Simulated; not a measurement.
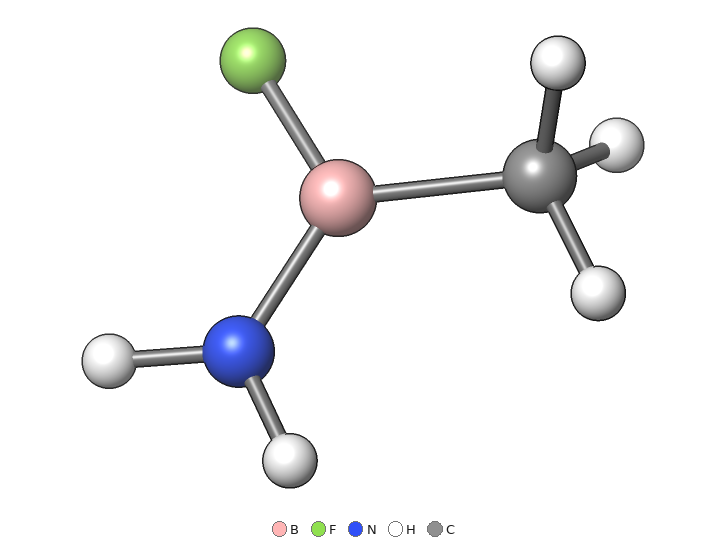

The geometry was computed by an optimisation with PBE0-D4/def2-TZVP.

Count the atoms of each element.

Answer. CH₅BFN, 9 atoms: 1 carbon, 5 hydrogen, 1 boron, 1 fluorine and 1 nitrogen.

What is the point group of this geometry?

Answer. Cs.

The parts below concern this one geometry. Atoms keep their numbers from picture to picture.

### Geometry

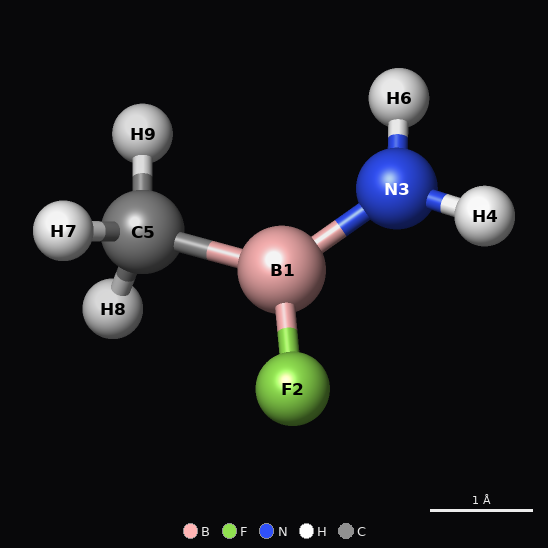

Numbered structure.

List the bonds and their lengths.

```csv
bond,length (Å)
B1–F2,1.347
B1–N3,1.396
B1–C5,1.566
N3–H4,1.006
N3–H6,1.003
C5–H7,1.094
C5–H8,1.094
C5–H9,1.091
```

### Dipole moment

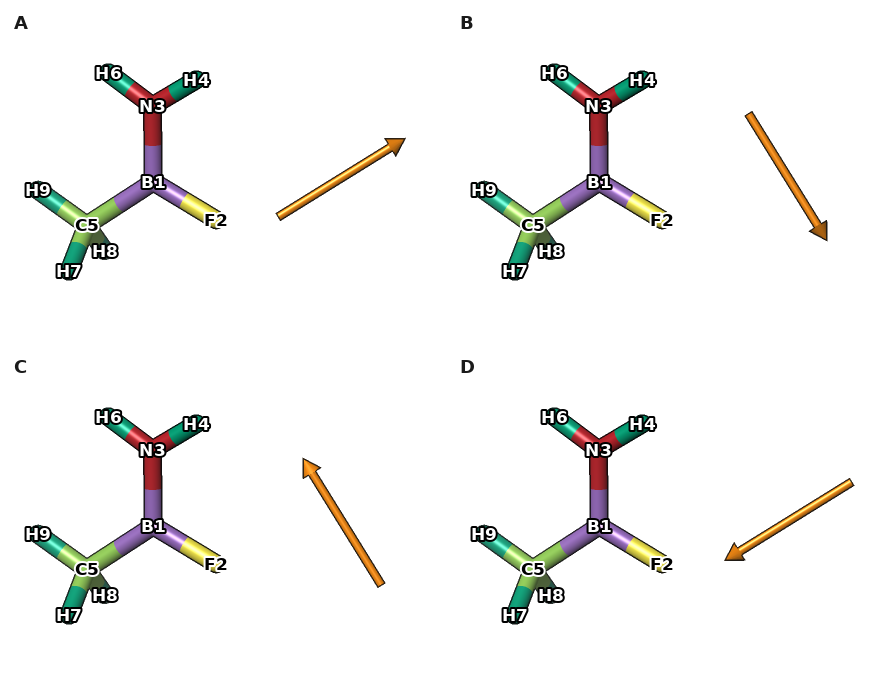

The same molecule four times, each with an arrow. Properties computed with RKS PBE0-D4/def2-TZVP.

Which arrow points along the dipole moment, from the negative to the positive end?

Answer. C. The dipole moment is 2.20 D; it points from the side of F2 to the side of H6 (the outermost atoms at the two ends).

### Vibrations

Harmonic vibrations computed with RKS PBE0-D4/def2-TZVP at a stationary point of the same level.

How many vibrational modes are there, and where do they lie?

Answer. 21 modes: 109, 320, 413, 449, 485, 615, 773, 861, 908, 910, 1276, 1375, 1393, 1457, 1475, 1632, 3049, 3114, 3137, 3634, 3741 cm⁻¹.

### Electronic properties

Method: RKS PBE0-D4/def2-TZVPP.

What is the HOMO energy (Kohn–Sham orbital)?

Answer. −8.28 eV.

Estimate the HOMO–LUMO gap.

Answer. 9.07 eV.

What is the dispersion correction?

Answer. −9.4 kJ/mol.

Wall times with 9 atoms in the input: PBE0-D4/def2-TZVPP, 2.5 s; PBE0-D4/def2-TZVP, 30 s; PBE0-D4/def2-TZVP vibrational analysis, 98 s. They ran on 2 threads of Arm Neoverse V1. Launch command: `dft run in.yaml --threads 2 --pin off --events-out ev --progress --plain --max-ram 4352MiB`. The times give a sense of scale, and aren't a controlled comparison. The hosts were shared with other jobs. The program was a development build.
